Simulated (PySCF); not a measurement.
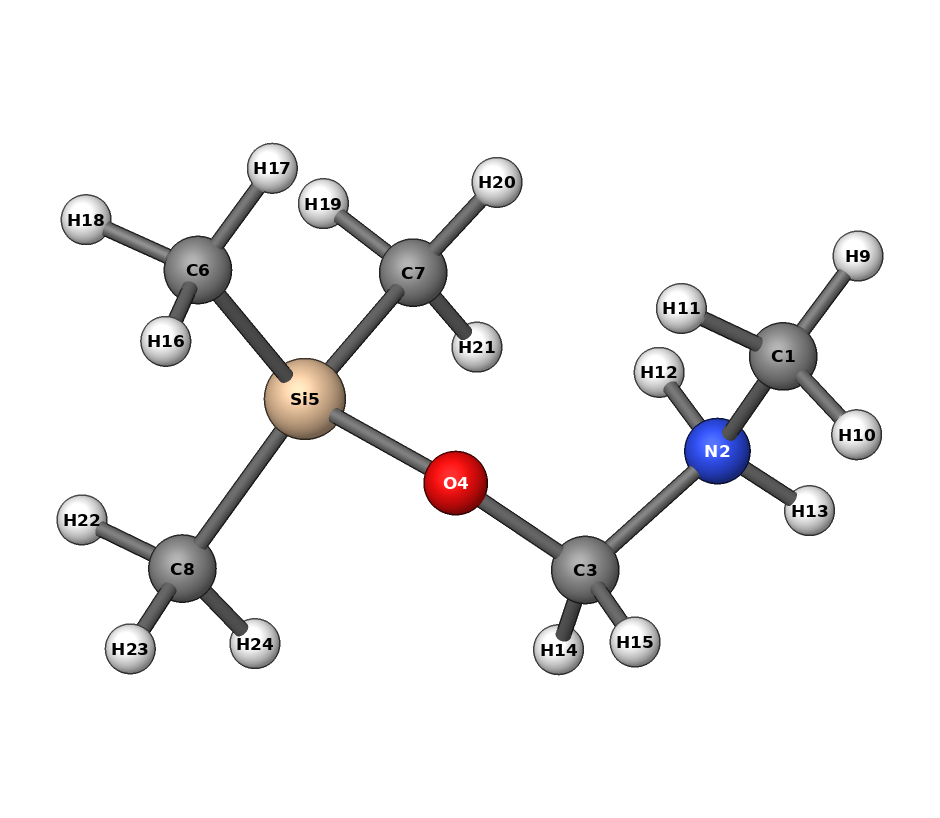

The questions are on isotropic NMR shieldings of the H atoms. Charge +1, singlet. The computed structure is the end point of a GFN2-xTB optimisation. No frequency run is at hand to confirm it as a minimum. Method: GIAO PBE0/pcSseg-1 NMR shielding, non-relativistic, gas phase (PySCF 2.14.0).

List the isotropic NMR shieldings of the H atoms.

```tsv
atom	σ (ppm)
H9	28.56
H10	28.79
H11	27.73
H12	26.19
H13	27.42
H14	26.38
H15	26.61
H16	30.81
H17	31.08
H18	31.26
H19	30.66
H20	31.86
H21	31.61
H22	31.15
H23	31.07
H24	31.15
```

The geometry is semi-empirical. Around Si such bond lengths and angles can be off by a tenth of an ångström or more and by several degrees, and values that hang on the shape move with them.

Cost: the PBE0/pcSseg-1 NMR shielding run behind this (24 atoms in its input) took 43 s on one thread of Arm Neoverse V1, with a peak memory of 1 GiB. The host was shared, so the time is rough.
